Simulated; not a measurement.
```sh
dft run in.yaml --threads 2 --pin off --events-out ev --progress --plain --max-ram 4352MiB
```

```yaml
crystal:
  periodic: [false, false, false]
  atoms:
    - {symbol: O, position_ang: [-0.466334, -1.335895, 1.049380]}
    - {symbol: C, position_ang: [-0.615231, -0.609237, 0.094976]}
    - {symbol: Zn, position_ang: [0.743838, 0.828654, -0.217697]}
    - {symbol: H, position_ang: [-1.506911, -0.784150, -0.559182]}
    - {symbol: H, position_ang: [1.844638, 1.900629, -0.367478]}
basis:
  gaussian: {orbitals: def2-TZVPP}
hamiltonian: {xc: r2scan, dispersion: d4}
```

Describe the molecule in this file.

It has 5 atoms: 1 carbon, 2 hydrogen, 1 oxygen and 1 zinc (CH₂OZn). This geometry has Cs symmetry. All atoms lie on one plane. Coordination: 1 C trigonal planar; 1 Zn linear.

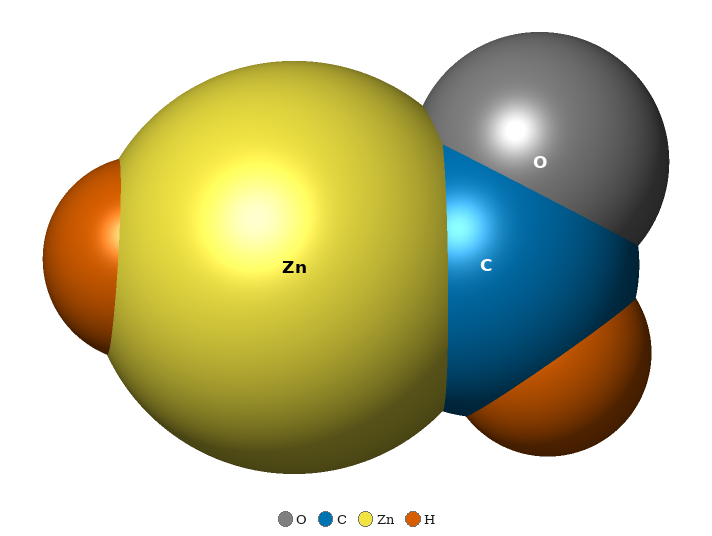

Time and hardware: the r2SCAN-D4/def2-TZVPP run behind this (5 atoms in its input) took 3.7 s (wall time) on 2 threads of Arm Neoverse V1. The host was shared with other jobs. The program was a development build.
